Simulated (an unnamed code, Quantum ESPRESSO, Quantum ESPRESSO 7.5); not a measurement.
# The work function of Mo(100), 5 layers, one monolayer of Br on hollow sites, level by level

How much energy does it take to lift an electron out of Mo(100), 5 layers, one monolayer of Br on hollow sites, and how far do the settings matter?

Main program and level: Quantum ESPRESSO 7.5; plane-wave DFT, PBE, GBRV ultrasoft pseudopotentials (geometry and cross-check by the unnamed code with PAW datasets; geometry under PBE).

**1. Starting point**

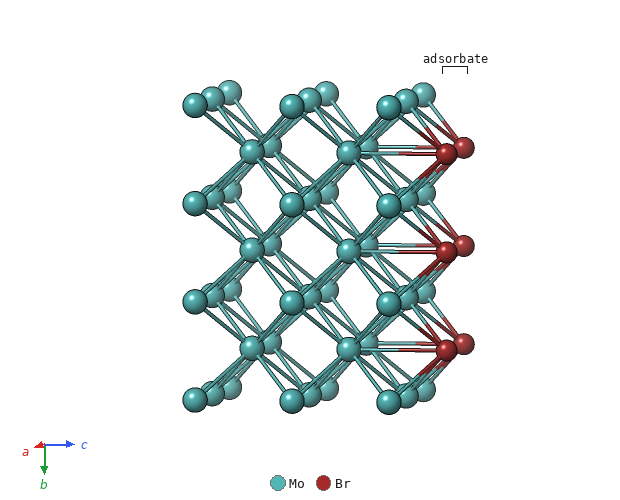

The starting structure, seen from the side, with the c axis across the page (molybdenum teal, bromine red). 2×3×1 cells are drawn. Some periodic images of atoms are drawn too.

The cell holds 6 atoms: 5 Mo and 1 Br. Its edges and angles: a = 3.150 Å, b = 3.150 Å, c = 25.300 Å, α = 90.0°, β = 90.0°, γ = 90.0°. It derives from Mo. Vacuum lies along c.

This run has no spin polarisation although its electron count is odd. A spin-polarised state was not tried and may lie lower.

**2. Geometry from the unnamed code**

A relaxation in the unnamed code fixes the structure of this slab for the runs on it.

Input file input.yaml:

```yaml
crystal:
  lattice:
    - [3.15, 0.0, 0.0]
    - [0.0, 3.15, 0.0]
    - [0.0, 0.0, 25.3]
  atoms:
    - { symbol: Mo, position: [0.0, 0.0, 0.3280632411] }
    - { symbol: Mo, position: [0.5, 0.5, 0.3903162055] }
    - { symbol: Mo, position: [0.0, 0.0, 0.45256917] }
    - { symbol: Mo, position: [0.5, 0.5, 0.5148221344] }
    - { symbol: Mo, position: [0.0, 0.0, 0.5770750988] }
    - { symbol: Br, position: [0.5, 0.5, 0.6401473784] }
kpoints:
  mp_grid: { grid: [8, 8, 1] }
hamiltonian:
  xc: pbe
scf:
  occupations: { method: fermi_dirac, width: 0.1 }
  convergence: { dr2_threshold: 1.0e-08 }
efield:
  axis: 3
  dipole_correction: true
  ramp_position: 0.97
  ramp_width: 0.04
relax:
  f_tol: 0.01
  constraints: [{ sites: [0, 1, 2] }]
output:
  write_potential: true
  write_density: true
  volumetric_format: npy
```

Command:

```bash
dft run input.yaml --threads 4 --pin off --max-ram 8192MiB --backend cpu --events-out ev --progress --plain --runs-dir out
```

Numbers of over 12 decimals in the logs are rounded to 6 here.

The log of the run:

```text
Engine: dft, aarch64-unknown-linux-gnu
Pseudopotentials: kind: paw
Pseudopotential: Mo, paw, valence charge 14, recommended cutoff 420 eV (normal), Mo.paw
Pseudopotential: Br, paw, valence charge 7, recommended cutoff 420 eV (normal), Br.paw
Functional definition: PBE
  parameter kappa = 0.804
  parameter beta = 0.066725
  exchange = pbe_x(kappa = kappa, mu = beta*pi^2/3)
  correlation = pbe_c(beta = beta)
Crystal: 6 atoms, lattice volume = 251.039 Å³
Basis set: ecut = 420 eV, 4957 PW (Γ), exchange–correlation on 48×48×360 points (8 copies of the dense FFT grid, shifted against one another)
Bands: 47, of which v1, the nominal top of the filled ones, is band 39 counted from 1 (38 counted from 0)
Symmetry: 8 space group operations
Space group: P4mm (ITA 99), of the structure as read, at distance tolerance 6.3e-5 Å
k-points: 15 of 64
Non-local potential: Mo, projectors of the file, l = 0: 3, l = 1: 2, l = 2: 2, l = 3: 1
Non-local potential: Br, projectors of the file, l = 0: 2, l = 1: 2, l = 2: 2
PAW form: soft (Blöchl's): semilocal exchange-correlation on the pseudo side does not see the compensation charge
PAW one-centre angular grid: Mo, 590 points (default); XC on 64 Gauss nodes
PAW one-centre angular grid: Br, 110 points (default); XC on 64 Gauss nodes
Initial density: superposition of atomic densities (neutral atoms: chi_scale 0, normalization atom), corrected by the library's trained network
Initial wavefunctions: pseudopotential atomic-orbital guess
Functional: x = pbe(κ = 0.804, μ = 0.219515), c = pbe(β = 0.066725)
SCF iter   1: F=—  HF=-27560.731236 eV  |F-HF|=—  |Δ(HF+E_count)|=         —  Δρ=1.21e-2  dr2=6.29e0  ethr=1.77e-3  p=-0.016 e·Å  D=-1.12e-2 V/Å  ΔV_dip=0.28 eV  dr2_dipole=2.33e0  V_vac-E_F(+/−)=4.10/3.82 eV  ⟨swp⟩=8.5  Hψ=3393  notcnv=0
efield: sawtooth ramp at fractional position 0.9700 (set: `efield.ramp_position`, or a place that a band, a saddle search or an elastic batch's reference lends), width 0.0400; the density the first Hamiltonian is built on has a dipole p = -0.016 e·Å; the dipole correction subtracts the counter field D = -1.12e-2 V/Å, which shifts the + side's vacuum level by +0.28 eV against the − side's; the planar-averaged density in the ramp window peaks in size at 2.0e-5 e/Å³
preconditioner: auto → LDOS  [metal: Δε(μ)=0.152 eV  Ē_g=4.971 eV  σ=0.100 eV  W_gap=0.36  n_scr=54 (ndim 8)  ℏωp=14.3 eV  f_vac=0.551  D(μ)=4.99/eV (n_scr^D=14)  β→1.0]
SCF iter   2: F=—  HF=-27560.657338 eV  |F-HF|=—  |Δ(HF+E_count)|=   7.39e-2  Δρ=7.60e-3  dr2=1.07e0  ethr=1.77e-3  p=-0.009 e·Å  D=-6.20e-3 V/Å  ΔV_dip=0.16 eV  dr2_dipole=2.50e-1  V_vac-E_F(+/−)=4.17/4.01 eV  ⟨swp⟩=2.2  Hψ=922  notcnv=0
SCF iter   3: F=—  HF=-27560.621207 eV  |F-HF|=—  |Δ(HF+E_count)|=   3.61e-2  Δρ=1.41e-3  dr2=1.54e-2  ethr=1.39e-3  p=-0.011 e·Å  D=-7.97e-3 V/Å  ΔV_dip=0.20 eV  dr2_dipole=2.96e-3  V_vac-E_F(+/−)=4.19/3.99 eV  ⟨swp⟩=2.0  Hψ=823  notcnv=0
SCF iter   4: F=—  HF=-27560.621502 eV  |F-HF|=—  |Δ(HF+E_count)|=   2.95e-4  Δρ=4.08e-4  dr2=2.40e-3  ethr=2.00e-5  p=-0.011 e·Å  D=-7.83e-3 V/Å  ΔV_dip=0.20 eV  dr2_dipole=8.64e-4  V_vac-E_F(+/−)=4.19/3.99 eV  ⟨swp⟩=2.3  Hψ=945  notcnv=0
SCF iter   5: F=—  HF=-27560.621465 eV  |F-HF|=—  |Δ(HF+E_count)|=   3.74e-5  Δρ=1.38e-4  dr2=1.17e-4  ethr=3.12e-6  p=-0.011 e·Å  D=-7.68e-3 V/Å  ΔV_dip=0.19 eV  dr2_dipole=2.11e-5  V_vac-E_F(+/−)=4.19/4.00 eV  ⟨swp⟩=1.8  Hψ=831  notcnv=0
SCF iter   6: F=—  HF=-27560.621474 eV  |F-HF|=—  |Δ(HF+E_count)|=   9.31e-6  Δρ=7.24e-5  dr2=5.50e-5  ethr=1.52e-7  p=-0.010 e·Å  D=-7.48e-3 V/Å  ΔV_dip=0.19 eV  dr2_dipole=1.45e-6  V_vac-E_F(+/−)=4.19/4.00 eV  ⟨swp⟩=2.8  Hψ=1090  notcnv=0
SCF iter   7: F=—  HF=-27560.621469 eV  |F-HF|=—  |Δ(HF+E_count)|=   5.18e-6  Δρ=2.26e-5  dr2=4.71e-6  ethr=7.15e-8  p=-0.010 e·Å  D=-7.35e-3 V/Å  ΔV_dip=0.19 eV  dr2_dipole=4.48e-9  V_vac-E_F(+/−)=4.19/4.00 eV  ⟨swp⟩=1.9  Hψ=793  notcnv=0
SCF iter   8: F=—  HF=-27560.621566 eV  |F-HF|=—  |Δ(HF+E_count)|=   9.71e-5  Δρ=9.50e-6  dr2=4.81e-7  ethr=6.12e-9  p=-0.010 e·Å  D=-7.23e-3 V/Å  ΔV_dip=0.18 eV  dr2_dipole=5.83e-8  V_vac-E_F(+/−)=4.19/4.01 eV  ⟨swp⟩=2.1  Hψ=992  notcnv=0
SCF iter   9: F=—  HF=-27560.621566 eV  |F-HF|=—  |Δ(HF+E_count)|=   1.04e-7  Δρ=2.08e-6  dr2=2.64e-8  ethr=6.24e-10  p=-0.010 e·Å  D=-7.19e-3 V/Å  ΔV_dip=0.18 eV  dr2_dipole=3.59e-9  V_vac-E_F(+/−)=4.19/4.01 eV  ⟨swp⟩=2.5  Hψ=1138  notcnv=0
SCF iter  10: F=-27560.621566 eV  HF=-27560.621566 eV  |F-HF|=7.09e-10  |Δ(HF+E_count)|=   1.82e-8  Δρ=9.63e-7  dr2=7.20e-9  ethr=1.30e-11  p=-0.010 e·Å  D=-7.17e-3 V/Å  ΔV_dip=0.18 eV  dr2_dipole=3.18e-10  V_vac-E_F(+/−)=4.19/4.01 eV  ⟨swp⟩=11.1  Hψ=5438  notcnv=0
SCF 1 converged in 10 iterations: F = -27560.621566 eV  dr2 = 7.20e-9
  greatest PAW one-centre occupation: 0.998 electrons in one spin orbital (limit 2), on the Mo atom at site 0 (counted from 0), in its partial waves of l = 0
relax step   1: F+E_penalty+E_count = -27560.62156588 eV  Δ(F+E_penalty+E_count) = +0.000e0 eV  max|allowed force component| = 1.005e0 eV/Å  Δτ_max = 0.0000 Å  (10 SCF iters, accepted)
Initial density: handed on by an earlier stage of this run
Initial wavefunctions: those handed on with the density
iter 1 solved again at ethr=1.36e-3 eV; its pass at ethr=3.10e-3 eV (dr2=1.05e0 eV) is discarded
SCF iter   1: F=—  HF=-27560.808500 eV  |F-HF|=—  |Δ(HF+E_count)|=         —  Δρ=1.23e-2  dr2=1.01e0  ethr=1.36e-3  p=-0.010 e·Å  D=-7.17e-3 V/Å  ΔV_dip=0.18 eV  dr2_dipole=3.28e-2  V_vac-E_F(+/−)=4.24/4.06 eV  ⟨swp⟩=1.9  Hψ=2813  notcnv=0
efield: sawtooth ramp at fractional position 0.9700 (set: `efield.ramp_position`, or a place that a band, a saddle search or an elastic batch's reference lends), width 0.0400; the density the first Hamiltonian is built on has a dipole p = -0.010 e·Å; the dipole correction subtracts the counter field D = -7.17e-3 V/Å, which shifts the + side's vacuum level by +0.18 eV against the − side's; the planar-averaged density in the ramp window peaks in size at 1.9e-6 e/Å³
preconditioner: auto → LDOS  [metal: Δε(μ)=0.099 eV  Ē_g=4.928 eV  σ=0.100 eV  W_gap=0.23  n_scr=54 (ndim 8)  ℏωp=14.3 eV  f_vac=0.544  D(μ)=5.15/eV (n_scr^D=14)  β→1.0]
SCF iter   2: F=—  HF=-27560.719129 eV  |F-HF|=—  |Δ(HF+E_count)|=   8.94e-2  Δρ=5.32e-3  dr2=1.62e-1  ethr=1.32e-3  p=-0.041 e·Å  D=-2.97e-2 V/Å  ΔV_dip=0.75 eV  dr2_dipole=1.23e-2  V_vac-E_F(+/−)=4.74/3.98 eV  ⟨swp⟩=2.7  Hψ=1168  notcnv=0
[...]
SCF iter   3: F=—  HF=-27560.751693 eV  |F-HF|=—  |Δ(HF+E_count)|=   7.15e-3  Δρ=1.47e-3  dr2=1.22e-2  ethr=9.64e-5  p=-0.037 e·Å  D=-2.64e-2 V/Å  ΔV_dip=0.67 eV  dr2_dipole=4.93e-5  V_vac-E_F(+/−)=4.65/3.98 eV  ⟨swp⟩=2.1  Hψ=1120  notcnv=0
SCF iter   4: F=—  HF=-27560.750410 eV  |F-HF|=—  |Δ(HF+E_count)|=   1.28e-3  Δρ=3.31e-4  dr2=9.80e-4  ethr=1.59e-5  p=-0.036 e·Å  D=-2.60e-2 V/Å  ΔV_dip=0.66 eV  dr2_dipole=8.41e-6  V_vac-E_F(+/−)=4.63/3.98 eV  ⟨swp⟩=2.7  Hψ=1001  notcnv=0
SCF iter   5: F=—  HF=-27560.750310 eV  |F-HF|=—  |Δ(HF+E_count)|=   1.00e-4  Δρ=8.85e-5  dr2=6.93e-5  ethr=1.27e-6  p=-0.036 e·Å  D=-2.58e-2 V/Å  ΔV_dip=0.65 eV  dr2_dipole=2.40e-7  V_vac-E_F(+/−)=4.63/3.98 eV  ⟨swp⟩=2.9  Hψ=1020  notcnv=0
SCF iter   6: F=—  HF=-27560.750323 eV  |F-HF|=—  |Δ(HF+E_count)|=   1.29e-5  Δρ=4.28e-5  dr2=9.62e-6  ethr=9.00e-8  p=-0.036 e·Å  D=-2.57e-2 V/Å  ΔV_dip=0.65 eV  dr2_dipole=1.90e-7  V_vac-E_F(+/−)=4.63/3.98 eV  ⟨swp⟩=2.3  Hψ=1052  notcnv=0
SCF iter   7: F=—  HF=-27560.750414 eV  |F-HF|=—  |Δ(HF+E_count)|=   9.05e-5  Δρ=1.20e-5  dr2=8.35e-7  ethr=1.25e-8  p=-0.036 e·Å  D=-2.56e-2 V/Å  ΔV_dip=0.65 eV  dr2_dipole=2.38e-8  V_vac-E_F(+/−)=4.63/3.98 eV  ⟨swp⟩=2.3  Hψ=949  notcnv=0
SCF iter   8: F=—  HF=-27560.750414 eV  |F-HF|=—  |Δ(HF+E_count)|=   3.18e-7  Δρ=2.96e-6  dr2=2.75e-8  ethr=1.08e-9  p=-0.035 e·Å  D=-2.56e-2 V/Å  ΔV_dip=0.65 eV  dr2_dipole=4.82e-10  V_vac-E_F(+/−)=4.63/3.98 eV  ⟨swp⟩=2.7  Hψ=1115  notcnv=0
SCF iter   9: F=-27560.750414 eV  HF=-27560.750414 eV  |F-HF|=6.19e-9  |Δ(HF+E_count)|=   3.42e-8  Δρ=1.06e-6  dr2=6.78e-9  ethr=1.30e-11  p=-0.035 e·Å  D=-2.56e-2 V/Å  ΔV_dip=0.65 eV  dr2_dipole=2.87e-10  V_vac-E_F(+/−)=4.63/3.98 eV  ⟨swp⟩=10.9  Hψ=5340  notcnv=0
SCF 3 converged in 9 iterations: F = -27560.750414 eV  dr2 = 6.78e-9
relax step   3: F+E_penalty+E_count = -27560.75041408 eV  Δ(F+E_penalty+E_count) = -5.219e-2 eV  max|allowed force component| = 1.924e-1 eV/Å  Δτ_max = 0.0847 Å  (9 SCF iters, accepted)
[...]
relax step   4: F+E_penalty+E_count = -27560.75260089 eV  Δ(F+E_penalty+E_count) = -2.187e-3 eV  max|allowed force component| = 8.183e-2 eV/Å  Δτ_max = 0.0133 Å  (8 SCF iters, accepted)
[...]
relax step   5: F+E_penalty+E_count = -27560.75320789 eV  Δ(F+E_penalty+E_count) = -6.070e-4 eV  max|allowed force component| = 1.366e-2 eV/Å  Δτ_max = 0.0143 Å  (8 SCF iters, accepted)
SCF iter   1: F=—  HF=-27560.753147 eV  |F-HF|=—  |Δ(HF+E_count)|=         —  Δρ=1.15e-4  dr2=3.70e-4  ethr=2.06e-5  p=-0.039 e·Å  D=-2.84e-2 V/Å  ΔV_dip=0.72 eV  dr2_dipole=1.73e-4  V_vac-E_F(+/−)=4.70/3.99 eV  ⟨swp⟩=1.1  Hψ=946  notcnv=0
efield: sawtooth ramp at fractional position 0.9700 (set: `efield.ramp_position`, or a place that a band, a saddle search or an elastic batch's reference lends), width 0.0400; the density the first Hamiltonian is built on has a dipole p = -0.039 e·Å; the dipole correction subtracts the counter field D = -2.84e-2 V/Å, which shifts the + side's vacuum level by +0.72 eV against the − side's; the planar-averaged density in the ramp window peaks in size at 1.2e-6 e/Å³
preconditioner: auto → LDOS  [metal: Δε(μ)=0.046 eV  Ē_g=4.811 eV  σ=0.100 eV  W_gap=0.12  n_scr=54 (ndim 8)  ℏωp=14.3 eV  f_vac=0.544  D(μ)=5.50/eV (n_scr^D=16)  β→1.0]
SCF iter   2: F=—  HF=-27560.753130 eV  |F-HF|=—  |Δ(HF+E_count)|=   1.72e-5  Δρ=3.94e-5  dr2=6.61e-6  ethr=4.81e-7  p=-0.039 e·Å  D=-2.82e-2 V/Å  ΔV_dip=0.71 eV  dr2_dipole=5.36e-7  V_vac-E_F(+/−)=4.70/3.99 eV  ⟨swp⟩=2.0  Hψ=1082  notcnv=0
SCF iter   3: F=—  HF=-27560.753232 eV  |F-HF|=—  |Δ(HF+E_count)|=   1.02e-4  Δρ=3.15e-5  dr2=6.04e-6  ethr=8.58e-9  p=-0.039 e·Å  D=-2.82e-2 V/Å  ΔV_dip=0.71 eV  dr2_dipole=8.13e-8  V_vac-E_F(+/−)=4.70/3.99 eV  ⟨swp⟩=3.0  Hψ=1515  notcnv=0
SCF iter   4: F=—  HF=-27560.753232 eV  |F-HF|=—  |Δ(HF+E_count)|=   5.00e-7  Δρ=1.00e-5  dr2=5.95e-7  ethr=7.84e-9  p=-0.039 e·Å  D=-2.81e-2 V/Å  ΔV_dip=0.71 eV  dr2_dipole=1.95e-8  V_vac-E_F(+/−)=4.70/3.99 eV  ⟨swp⟩=2.3  Hψ=944  notcnv=0
SCF iter   5: F=—  HF=-27560.753232 eV  |F-HF|=—  |Δ(HF+E_count)|=   5.10e-8  Δρ=2.33e-6  dr2=5.80e-8  ethr=7.72e-10  p=-0.039 e·Å  D=-2.81e-2 V/Å  ΔV_dip=0.71 eV  dr2_dipole=5.34e-10  V_vac-E_F(+/−)=4.70/3.99 eV  ⟨swp⟩=2.0  Hψ=1080  notcnv=0
SCF iter   6: F=-27560.753232 eV  HF=-27560.753232 eV  |F-HF|=2.57e-9  |Δ(HF+E_count)|=   1.49e-8  Δρ=7.12e-7  dr2=2.36e-9  ethr=1.30e-11  p=-0.039 e·Å  D=-2.81e-2 V/Å  ΔV_dip=0.71 eV  dr2_dipole=1.21e-11  V_vac-E_F(+/−)=4.70/3.99 eV  ⟨swp⟩=10.8  Hψ=5199  notcnv=0
SCF 6 converged in 6 iterations: F = -27560.753232 eV  dr2 = 2.36e-9
relax step   6: F+E_penalty+E_count = -27560.75323165 eV  Δ(F+E_penalty+E_count) = -2.375e-5 eV  max|allowed force component| = 1.599e-3 eV/Å  Δτ_max = 0.0042 Å  (6 SCF iters, accepted)
NSCF: frozen V_eff on 15 k-points
the band table was solved once a step of the walk had ended and its energy, with any forces and stress, was formed, with the checks that follow a solve (3114 applications of the Hamiltonian). They found nothing against the state; the energy, forces and stress were not computed again (output.eigenvalues in the input reference)
SCF converged after 6 iterations
Free energy (F): -27560.753232 eV
Harris-Foulkes:  -27560.753232 eV  (|F-HF|=2.57e-9)
Internal energy: -27560.569081 eV  (E = F + TS)
E sigma→0 (E₀):  -27560.661156 eV
Entropy (-TS):   -0.184150 eV (-30.692 meV/atom)
Fermi energy:    4.693103 eV
Dipole field:    D = -0.028140 V/Å  (p = -0.039040 e·Å, saw-weighted, corrected)
Work function:   Φ+ = 4.6988 eV   Φ− = 3.9868 eV
Levels:          The Fermi level and band energies are counted from a zero that moves with the ramp; work functions are not
--- Per-component energies (eV) ---
  E_band       = -1425.410141
  E_kinetic    = 2331.961842
  E_local      = -99691.455349  (includes V_loc(G=0)·N_el)
  E_nonlocal   = 787.571200
  E_hartree    = 48561.002541
  E_xc         = -1177.176969
  E_vxc        = -1242.275295  (∫ρ·V_xc dr)
  E_paw        = -18253.664250  (= ΣΔE_a)
  E_vpaw       = -732.122182  (= ΣTr[D̂ρ^β])
  E_aug_tail   = 0.000226  (compensation charges beyond the density's cutoff)
  E_efield     = 0.000549  (sawtooth field / dipole correction)
  E_vefield    = -1.088969  (∫n·V_field dr)
  E_ewald      = 39881.191129
  E_smearing   = -0.184150  (= −TS)
  E_closure    = 0.000000  (closes the sum)
  Σ components = -27560.753232   (vs F -27560.753232, Δ=0.00e0)
--- Forces (eV/Å), atoms counted from 1 ---
  atom   1  Mo     0.00000000    -0.00000000     1.39817158
  atom   2  Mo    -0.00000000     0.00000000    -1.39436885
  atom   3  Mo    -0.00000000     0.00000000    -0.00594425
  atom   4  Mo    -0.00000000    -0.00000000    -0.00008254
  atom   5  Mo     0.00000000    -0.00000000     0.00159883
  atom   6  Br     0.00000000     0.00000000     0.00064924
  max |Σ_I F_I| component: 2.40e-5 eV/Å
--- Band table (eV; the first three rows and the last of 15) ---
  k-point 0: bands = [... 35 lower, 3.9651, 3.9651, 4.1218, 4.6650, 4.7596, 4.8613, 4.8613, 5.7994, ... 4 higher]
  k-point 1: bands = [... 35 lower, 4.0669, 4.1007, 4.2316, 4.2868, 4.7112, 5.3003, 5.3025, 5.5427, ... 4 higher]
  k-point 2: bands = [... 35 lower, 3.8267, 3.8848, 3.9720, 4.5045, 5.0458, 5.4048, 5.6419, 5.6474, ... 4 higher]
  k-point 14: bands = [... 35 lower, 4.3759, 4.4282, 5.4146, 6.2640, 6.7212, 6.7453, 6.8670, 6.8670, ... 4 higher]
--- Relaxed structure (6 steps of the walk, 6 accepted, 0 SCFs on fresh bases) ---
  F+E_penalty+E_count = -27560.75323165 eV   max|allowed force component| = 1.599e-3 eV/Å
  atoms:
    - { symbol: Mo, position: [0.0, 0.0, 0.3280632411] }
    - { symbol: Mo, position: [0.500000, 0.500000, 0.3903162055] }
    - { symbol: Mo, position: [0.0, 0.0, 0.452569] }
    - { symbol: Mo, position: [0.500000, 0.500000, 0.513198] }
    - { symbol: Mo, position: [1.640592586344187e-19, 0, 0.577180] }
    - { symbol: Br, position: [0.500000, 0.500000, 0.648616] }
```

Wall time 19 s (4 threads of Arm Neoverse V2, shared host); peak memory 0.63 GiB.

The steps of the relaxation:

```
step  energy less that of the first step (eV)  largest force component (eV/Å)
   1                                   0.0000                          1.0050
   2                                  -0.0767                          1.2552
   3                                  -0.1288                          0.1924
   4                                  -0.1310                          0.0818
   5                                  -0.1316                          0.0137
   6                                  -0.1317                          0.0016
```

Forces are held to the 8 operations that the run works with; a distortion that breaks them can't arise in this run.

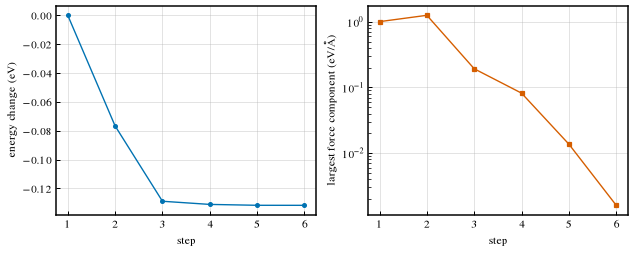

Energy and largest force along the relaxation.

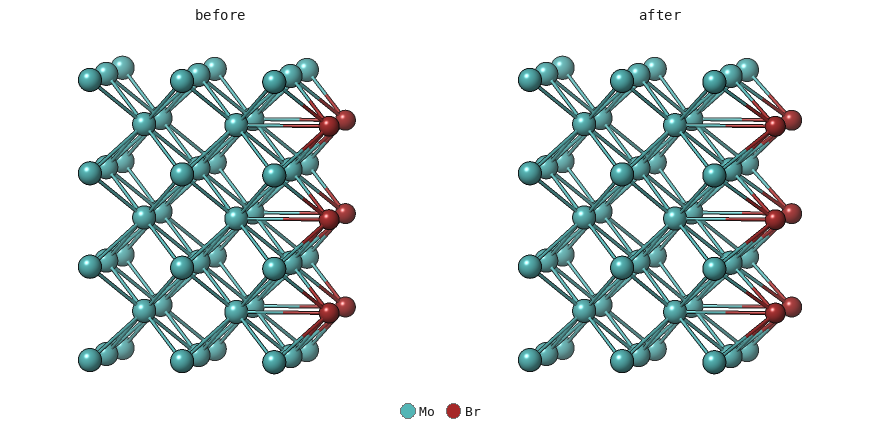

The structure before and after the relaxation, drawn at the same scale.

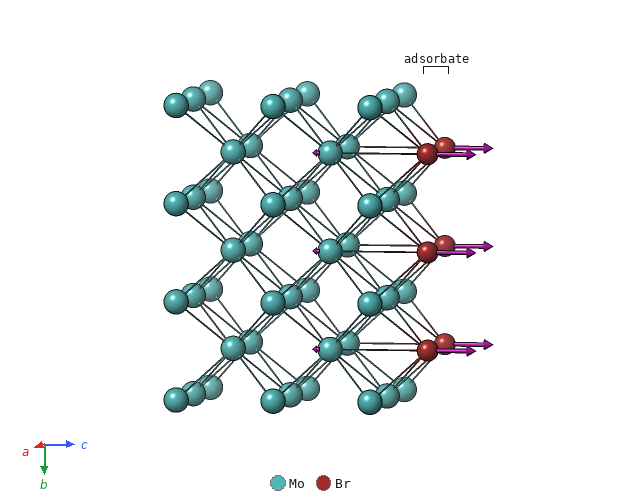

Displacements in the relaxation, exaggerated; the longest in the cell stands for 0.21 Å. 2×3×1 cells are drawn. Some periodic images of atoms are drawn too.

The atoms that moved most (Å):

```
atom     dx     dy      dz  length
 Br6  0.000  0.000   0.214   0.214
 Mo4  0.000  0.000  -0.041   0.041
```

Final coordinates:

```cif
data_structure
_symmetry_space_group_name_H-M 'P 1'
_symmetry_Int_Tables_number 1
_cell_length_a 3.1500
_cell_length_b 3.1500
_cell_length_c 25.3000
_cell_angle_alpha 90.000
_cell_angle_beta 90.000
_cell_angle_gamma 90.000
_cell_volume 251.04
loop_
_atom_site_label
_atom_site_type_symbol
_atom_site_fract_x
_atom_site_fract_y
_atom_site_fract_z
_atom_site_occupancy
Mo1 Mo 0.00000 0.00000 0.32806 1
Mo2 Mo 0.50000 0.50000 0.39032 1
Mo3 Mo 0.00000 0.00000 0.45257 1
Mo4 Mo 0.50000 0.50000 0.51320 1
Mo5 Mo 0.00000 0.00000 0.57718 1
Br6 Br 0.50000 0.50000 0.64862 1
```

The relaxation lowers the energy by 22 meV an atom. Held were the atoms numbered 1, 2 and 3; the forces quoted are those on the free ones.

This step gave:

* free energy: -27560.7532 eV
* energy at zero smearing: -27560.6612 eV
* smearing term TS: 0.1842 eV
* Fermi energy: 4.693 eV
* symmetry operations: 8
* work function of the upper face: 4.699 eV
* work function of the lower face: 3.987 eV
* dipole along the normal: -0.03904 e·Å

(Continued in part 2 of 7.)

[Logs are printed without paths, hosts, clocks, repeated set-up lines and the standing remarks that a program may print on its own settings, such as how far it seeks lower states.]

[Hosts, paths, dates, database ids (printed as entryN), source tags and the programs' standing remarks are cut or masked in the printed files.]

[Maps of the electrostatic potential energy from the unnamed code leave out the sawtooth potential of an applied field or a dipole correction, so their vacuum need not be flat; planar profiles and work functions include it.]
